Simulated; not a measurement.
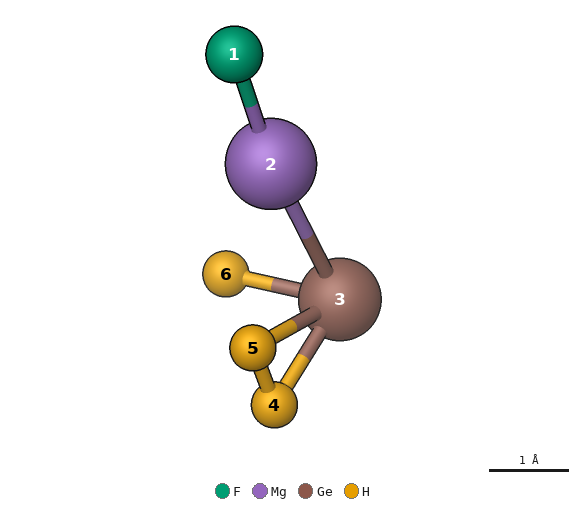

The computed structure is the end point of a PBE-D4/def2-SVP optimisation. No frequency run is at hand to confirm it as a minimum.

Which atoms are bonded, and how long are the bonds?

```json
{"bond": "F1–Mg2", "length (Å)": "1.781"}
{"bond": "Mg2–Ge3", "length (Å)": "2.635"}
{"bond": "Ge3–H4", "length (Å)": "1.752"}
{"bond": "Ge3–H5", "length (Å)": "1.844"}
{"bond": "Ge3–H6", "length (Å)": "1.618"}
{"bond": "H4–H5", "length (Å)": "0.958"}
```

The run behind this (6 atoms in its input) took 67 s (wall time) on 2 threads of Arm Neoverse V1. The host was shared, and the program was a development build.
